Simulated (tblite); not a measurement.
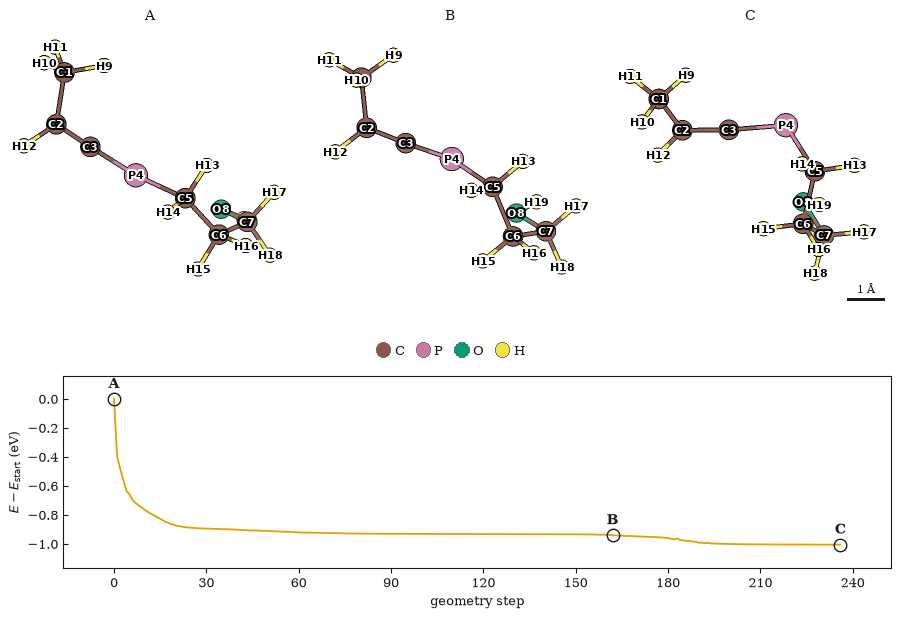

Frames of a relaxation of C6H11OP, marked on the history of the run. Style: ball-and-stick. Shown from a free direction.

All numbers below come from GFN2-xTB geometry optimisation, gas phase (tblite 0.8.0). 

Describe the path.

Answer. Over 236 geometry steps the energy falls by 1.004 eV. P4 moves most after the best rigid fit: 1.93 Å. By element the largest moves are P 1.93 Å, H 1.70 Å, C 1.19 Å, O 0.62 Å. Some distances before and after: P4–O8 3.088 → 2.627 Å, O8–H19 1.016 → 0.962 Å, C5–C6 1.471 → 1.523 Å, C3–P4 1.677 → 1.636 Å. Bond angles that change, for instance: C3–P4–C5 113.9° → 99.4°, C1–C2–H12 125.8° → 114.9°, C6–C7–O8 117.1° → 107.6°. Among other motions, groups turn about P4–C5 by about 90°, C1–C2 by about 35°, C7–O8 by about 35°. From step 0 to 162: H11 moves most (0.91 Å), energy −0.939 eV. From step 162 to 236: P and H atoms move most (1.28 Å), energy −0.065 eV.

```csv
step,"E − E(0), eV"
0,0.0000
1,-0.3935
2,-0.4803
3,-0.5563
4,-0.6323
5,-0.6567
6,-0.6951
7,-0.7167
8,-0.7338
9,-0.7476
10,-0.7640
22,-0.8799
34,-0.8960
46,-0.9058
58,-0.9167
69,-0.9230
81,-0.9282
93,-0.9294
105,-0.9303
117,-0.9312
129,-0.9317
141,-0.9321
153,-0.9329
165,-0.9421
177,-0.9530
188,-0.9825
200,-0.9995
212,-1.0024
224,-1.0035
236,-1.0040
```
